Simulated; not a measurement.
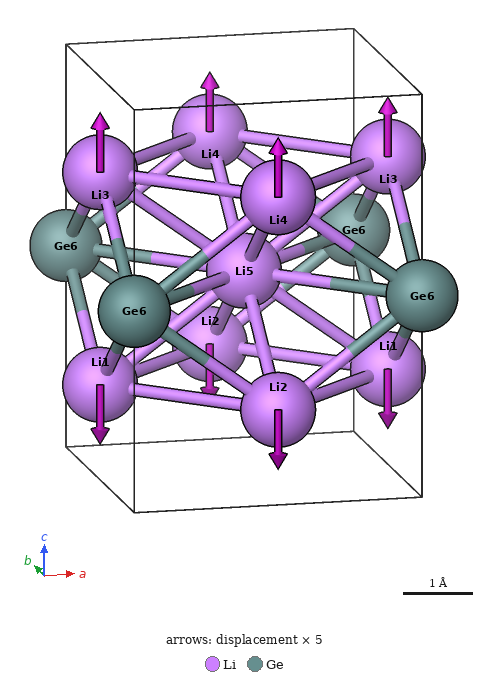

This is a relaxation of solid Li$_{5}$Ge (a generated structure, set up in P4/mmm). The starting structure is drawn; purple arrows show the displacements (the part carried along by the change of the cell is left out), magnified 5 times.

A ball-and-stick model of the cell of the calculation, seen slightly off an axis.

Theory: DFT PBE, scalar-relativistic, plane waves, PAW. (plane-wave cutoff 420 eV; k-point mesh 10 × 10 × 6; occupations gaussian; smearing width 0.1 eV; no spin polarisation; cell and atoms relaxed; force threshold 0.01 eV/Å; at most 80 steps)

Q: What did the optimiser do to the structure, and how much energy did it gain?

A: Over 6 accepted moves (9 points after the start) the energy falls by 11.4 meV per atom. Largest force component: 0.068 eV/Å at the start, 0.0028 eV/Å at the end. Pressure: 0.14 GPa at the start and −0.04 GPa at the end. The line search rejected the trial step at point 4 of the run, counted from 0. At 2 points the geometry stayed and the basis and grid were re-selected for the new cell (energy shift of 0.1 meV per atom at most each time). The largest moves relative to the cell, 0.18 Å, are those of Li1, Li2, Li3 and Li4. Li3 goes along +c. Ge stays in place. The drawn cell changes as follows: a = b 4.288 → 3.972 Å (−7.4 %), c 6.000 → 6.676 Å (+11.3 %); the volume changes by −4.6 %. Some distances before and after: Li1–Li2 3.032 → 2.809 Å, Li5–Ge6 3.032 → 2.809 Å, Li1–Ge6 2.665 → 2.778 Å, Li1–Li5 2.665 → 2.778 Å. The space group stays P4/mmm (No. 123).

Time and hardware: the PBE cell relaxation behind this (6 atoms in its input) took 1.9 min of wall time on one thread of Arm Neoverse V2, with a peak memory of 0.47 GiB. Command: `dft run input.yaml --threads 1 --pin off --max-ram 2048MiB --backend cpu --events-out ev --progress --plain --runs-dir out`. The host was shared with other jobs. The program was a development build.
